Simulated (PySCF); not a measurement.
**One shape, several levels: RbLi (SMILES [Li][Rb])**

Aim: a comparison of 6 runs (B3LYP/STO-3G, M06-2X/STO-3G, wB97X-V/STO-3G, CCSDTQ/STO-3G, NEVPT2(12,8)/STO-3G, NEVPT2(2,2)/STO-3G) of RbLi. The job is set up through a Python script.

The calculation is run with PySCF 2.14.0.

2 further runs of the same task are left out: 2 set aside as unsound or not needed.

## Step 1: Starting point

The species is RbLi (2 atoms), meant as a singlet with charge 0. As SMILES, `[Li][Rb]`. Geometry: a GFN2-xTB relaxation, a rough one for these elements and not checked as a minimum.

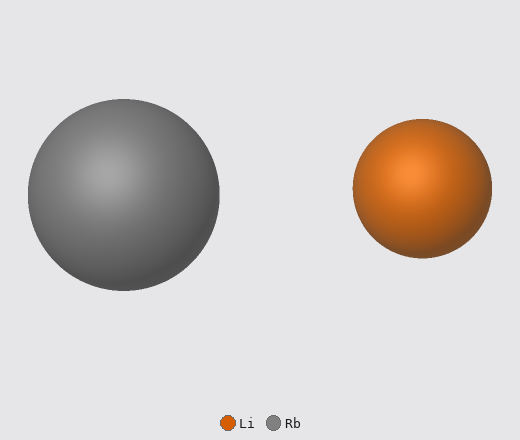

Viewed from a chosen angle; lithium orange, rubidium grey.

## Step 2: The energy at B3LYP/STO-3G (run 1)

run.py

```python
from pyscf import gto, dft

system = gto.M(
    atom='''
Li     0.000000     0.000000     0.000000
Rb     0.000000     0.000000     5.953336
''',
    max_memory=1860,
    unit='bohr',
    basis='sto-3g',
    verbose=3,
    charge=0,
)

mf = dft.RKS(system)
mf.xc = 'b3lyp'
mf.conv_tol = 1e-10
mf.grids.level = 5
mf.kernel()
if not mf.converged:
    mf = mf.newton().run(mf.mo_coeff, mf.mo_occ)

e_tot = mf.e_tot
print(f'total energy: {e_tot:.8f} hartree')
```

The run is started by

```bash
$ OMP_NUM_THREADS=1 python run.py
```

Standard output:

```text
converged SCF energy = -2916.51528803336
total energy: -2916.51528803 hartree
```

Run time: 2 s. Hardware: 1 thread of Arm Neoverse V1, shared host; peak memory 0.2 GiB.

## Step 3: The energy at M06-2X/STO-3G (run 2)

input.py

```python
from pyscf import gto, dft

mol = gto.Mole()
mol.atom = [
    ('Li', (0.000000, 0.000000, 0.000000)),
    ('Rb', (0.000000, 0.000000, 3.150370)),
]
mol.max_memory = 1860
mol.verbose = 3
mol.basis = 'sto-3g'
mol.spin = 0
mol.build()

mf = dft.RKS(mol, xc='m06-2x')
mf.conv_tol = 1e-10
mf.grids.level = 5
mf.kernel()
if not mf.converged:
    mf = mf.newton().run(mf.mo_coeff, mf.mo_occ)

energy = mf.e_tot
print(f'total energy: {energy:.8f} hartree')
```

The run is started by

```bash
$ OMP_NUM_THREADS=1 python input.py
```

Standard output:

```text
converged SCF energy = -2916.55867997483
total energy: -2916.55867997 hartree
```

It took 2.5 s on 1 thread of Arm Neoverse V1, shared host; peak memory 0.2 GiB.

Runs 3 to 5 aren't shown in full; the table further down has their settings and results.

## Step 4: A single-point energy at NEVPT2(2,2)/STO-3G (run 6)

input.py

```python
import numpy
from pyscf import gto, scf, mp, mcscf, mrpt

mol = gto.Mole()
mol.atom = [
    ('Li', (0.000000, 0.000000, 0.000000)),
    ('Rb', (0.000000, 0.000000, 3.150370)),
]
mol.charge = 0
mol.verbose = 3
mol.max_memory = 1860
mol.basis = 'sto-3g'
mol.build()

hf = scf.RHF(mol)
hf.conv_tol = 1e-10
hf.kernel()
if not hf.converged:
    hf = hf.newton().run(hf.mo_coeff, hf.mo_occ)

pt = mp.MP2(scf.addons.convert_to_uhf(hf)).run()
noons, natorbs = mcscf.addons.make_natural_orbitals(pt)
print('natural occupations', numpy.round(noons[:40], 4))
cas = mcscf.CASSCF(hf, 2, 2)
cas.fix_spin_(ss=0.0)
cas.natorb = True
cas.kernel(natorbs)
e_pt2 = mrpt.NEVPT(cas).kernel()
e_tot = cas.e_tot + e_pt2
print(f'total energy: {e_tot:.8f} hartree')
```

The run is started by

```bash
$ OMP_NUM_THREADS=1 python input.py
```

Standard output:

```text
converged SCF energy = -2915.02835601592
E(UMP2) = -2915.06289743788  E_corr = -0.0345414219568449
E(SCS-UMP2) = -2915.06563184879  E_corr = -0.0372758328702377
natural occupations [2.     2.     2.     2.     2.     2.     2.     2.     2.     2.
 2.     2.     2.     2.     1.9999 1.9985 1.9964 1.9963 1.9963 1.9487
 0.0178 0.0158 0.0158 0.0042 0.0037 0.0037 0.003 ]
CASSCF energy = -2915.04205945727
CASCI E = -2915.04205945727  E(CI) = -0.428518885323228  S^2 = 0.0000000
Sr    (-1)',   E = 0.00000000000000
Si    (+1)',   E = -0.00000000000009
Sijrs (0)  ,   E = -0.01565674599204
Sijr  (+1) ,   E = -0.00116685421358
Srsi  (-1) ,   E = -0.00123096250932
Srs   (-2) ,   E = -0.00569773859479
Sij   (+2) ,   E = -0.00002954638792
Sir   (0)' ,   E = -0.00051175233471
Nevpt2 Energy = -0.024293600032435
total energy: -2915.06635306 hartree
```

It took 0.99 s on 1 thread of Arm Neoverse V1, shared host; peak memory 0.12 GiB.

## Step 5: All runs side by side

| run | level | nlc grid | integration grid | energy (Eh) | dipole moment (D) of the reference | HOMO energy (eV) | LUMO energy (eV) | wall time |
| --- | --- | --- | --- | --- | --- | --- | --- | --- |
| 1 | B3LYP/STO-3G | – | 5 | -2916.515288 | 8.17 | -0.82 | 2.07 | 2 s |
| 2 | M06-2X/STO-3G | – | 5 | -2916.558680 | 8.62 | -1.52 | 2.97 | 2.5 s |
| 3 | wB97X-V/STO-3G | 1 | 5 | -2916.304500 | 9.08 | -2.52 | 4.36 | 6.9 s |
| 4 | CCSDTQ/STO-3G | – | – | -2915.082017 | 9.92 | -1.92 | 5.52 | 31 s |
| 5 | NEVPT2(12,8)/STO-3G | – | – | -2915.069680 | 9.92 | -1.92 | 5.52 | 2.1 s |
| 6 | NEVPT2(2,2)/STO-3G | – | – | -2915.066353 | 9.92 | -1.92 | 5.52 | 0.99 s |

## Step 6: Outcome

| quantity | value |
| --- | --- |
| run 6: total energy | -2915.06635 Eh |
| run 6: dipole moment (Hartree–Fock density) | 9.92 D |
| run 6: HOMO energy (Hartree–Fock orbitals) | -1.92 eV |
| run 6: LUMO energy (Hartree–Fock orbitals) | 5.52 eV |
| run 6: HOMO–LUMO gap (Hartree–Fock orbitals) | 7.44 eV |

In words: Over runs 1, 2, 3 the dipole moment (its size) runs from 8.17 D (B3LYP/STO-3G) to 9.08 D (wB97X-V/STO-3G). Over runs 1, 2, 3 the HOMO–LUMO gap runs from 2.89 eV (B3LYP/STO-3G) to 6.88 eV (wB97X-V/STO-3G). Totals of different functionals can't be ranked against each other. In runs 1, 2, 3, 4, 5, 6 the basis is minimal, so the values are rough. In runs 1, 2, 3, 4, 5, 6 relativity is left out where basis or elements ask for it. All runs together took 46 s, the longest 31 s.
